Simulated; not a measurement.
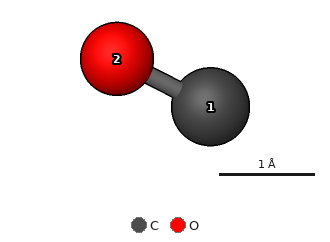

The starting structure (ball-and-stick view, seen at an oblique angle; atoms are numbered from 1 in the order of the input).

CO: geometry relaxation

CO, computed with PBE0/def2-SVP, RKS.

Figures and captions count atoms from 1; the log counts them from 0 in places.

### What the program printed
```
The last accepted step is kept in runs//last_step.txt (removed where the run ends without a failure and the disk answers)
Functional definition: PBE0
  name "PBE0"
  parameter a = 0.25
  parameter kappa = 0.804
  parameter beta = 0.06672455060314922
  exchange = (1 - a)*pbe_x(kappa = kappa, mu = beta*pi^2/3) + a*exact_x
  correlation = pbe_c(beta = beta)
303 factors; integrals over basis functions are off by at most 1.8e-4 eV
mean field evaluation 1: about -3076.2641 eV, gradient 2.6e1 eV
mean field evaluation 2: about -3072.0428 eV, gradient 5.6e1 eV
mean field evaluation 4: about -3077.4492 eV, gradient 4.7e-1 eV
mean field evaluation 8: about -3077.4510 eV, gradient 6.2e-4 eV
mean field -3077.45099866 eV, -113.0942382297 hartree, gradient 4.9e-5 eV, S^2 0.000000; 0 other end points of the search recorded, 0 dependent functions left out
the calculation of the forces begins
reference -3077.45100825 eV, -113.0942385818 hartree; 7, 7 occupied and 21, 21 virtual orbitals, 303 factors
relax step   1: F+E_penalty+E_count = -3077.45099866 eV  Δ(F+E_penalty+E_count) = +0.000e0 eV  max|allowed force component| = 3.202e0 eV/Å  Δτ_max = 0.0000 Å  (20 SCF iters, accepted)
these checks for a lower state are left out or cut short: starts, cluster_reference, orbital_swaps, neighbouring_geometries, increment
303 factors; integrals over basis functions are off by at most 1.5e-4 eV
mean field evaluation 16: about -3077.5013 eV, gradient 1.4e-5 eV
mean field -3077.50129985 eV, -113.0960867642 hartree, gradient 1.4e-5 eV, S^2 0.000000; 0 other end points of the search recorded, 0 dependent functions left out
the calculation of the forces begins
reference -3077.50130943 eV, -113.0960871162 hartree; 7, 7 occupied and 21, 21 virtual orbitals, 303 factors
relax step   2: F+E_penalty+E_count = -3077.50129985 eV  Δ(F+E_penalty+E_count) = -5.030e-2 eV  max|allowed force component| = 9.130e-2 eV/Å  Δτ_max = 0.0147 Å  (21 SCF iters, accepted)
these checks for a lower state are left out or cut short: starts, cluster_reference, orbital_swaps, neighbouring_geometries, increment
303 factors; integrals over basis functions are off by at most 1.5e-4 eV
mean field -3077.50133541 eV, -113.0960880711 hartree, gradient 3.6e-5 eV, S^2 0.000000; 0 other end points of the search recorded, 0 dependent functions left out
the calculation of the forces begins
reference -3077.50134499 eV, -113.0960884231 hartree; 7, 7 occupied and 21, 21 virtual orbitals, 303 factors
relax step   3: F+E_penalty+E_count = -3077.50133541 eV  Δ(F+E_penalty+E_count) = -3.556e-5 eV  max|allowed force component| = 6.207e-3 eV/Å  Δτ_max = 0.0004 Å  (16 SCF iters, accepted)
303 factors; integrals over basis functions are off by at most 1.5e-4 eV
mean field evaluation 32: about -3077.5013 eV, gradient 4.7e-4 eV
```

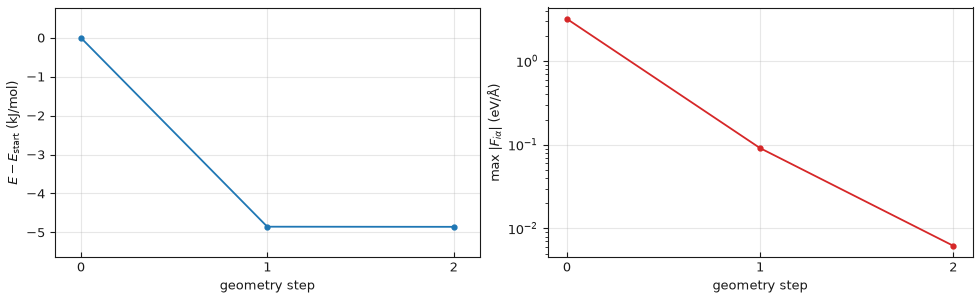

Progress of the relaxation, step by step (the first geometry is step 0 here and step 1 in the log). The energy falls by 4.86 kJ/mol in 2 geometry steps. Largest force component: 3.2 eV/Å at the start, 0.0062 eV/Å at the end. The largest moves after the best rigid fit, 0.014 Å, are those of C1 and O2. By element the largest moves are C 0.014 Å, O 0.014 Å. Distances before and after: C1–O2 1.157 → 1.128 Å. (Atoms are counted from 1 in the order of the input.)

```
mean field -3077.50133541 eV, -113.0960880711 hartree, gradient 3.6e-5 eV, S^2 0.000000; 1 other end points of the search recorded, 0 dependent functions left out
the calculation of the forces begins
reference -3077.50134499 eV, -113.0960884231 hartree; 7, 7 occupied and 21, 21 virtual orbitals, 303 factors
Total energy: -3077.50134499 eV, -113.0960884231 hartree
Atom 0 at    -0.004486     0.013574    -0.001024 Å, force    -0.002114     0.006207    -0.000502 eV/Å
Atom 1 at    -0.367144     1.078326    -0.087196 Å, force     0.002114    -0.006207     0.000502 eV/Å
Dipole moment:    -0.013860     0.040692    -0.003293 e Å
```

### Trajectory as extended XYZ (Å, eV, eV/Å), 3 frames, from step=1 to step=3
```
2
Properties=species:S:1:pos:R:3:forces:R:3 step=1 energy=-3077.45100
C     0.0001    0.0001    0.0001   -1.0905   3.2018  -0.2591
O    -0.3718    1.0918   -0.0883    1.0905  -3.2018   0.2591
2
Properties=species:S:1:pos:R:3:forces:R:3 step=2 energy=-3077.50130
C    -0.0046    0.0139   -0.0011    0.0311  -0.0913   0.0074
O    -0.3670    1.0780   -0.0872   -0.0311   0.0913  -0.0074
2
Properties=species:S:1:pos:R:3:forces:R:3 step=3 energy=-3077.50133
C    -0.0045    0.0136   -0.0010   -0.0021   0.0062  -0.0005
O    -0.3671    1.0783   -0.0872    0.0021  -0.0062   0.0005
```

The run was set up as follows.

### Input file
```yaml
crystal:
  periodic: [false, false, false]
  atoms:
    - {symbol: C, position_ang: [0.000120, 0.000050, 0.000070]}
    - {symbol: O, position_ang: [-0.371750, 1.091850, -0.088290]}
basis:
  gaussian:
    orbitals: def2-SVP
hamiltonian:
  xc: pbe0
relax: {}
```

Launch command:
```bash
dft run input.yaml --threads 1 --pin off --max-ram 3480MiB --events-out events.jsonl --progress --plain --runs-dir runs
```

### Results in brief

| quantity | value |
| --- | --- |
| outcome | converged |
| total energy | −113.096088 hartree |
| basis functions | 28 |
| largest force | 0.007 eV/Å |
| SCF solution under orbital rotations | stable |
| dipole moment | 0.21 D |
| hardware | 1 thread of Arm Neoverse V1, 24 GiB of memory available, shared host |
| wall time | 1.1 s |
| peak memory | 0.082 GiB |
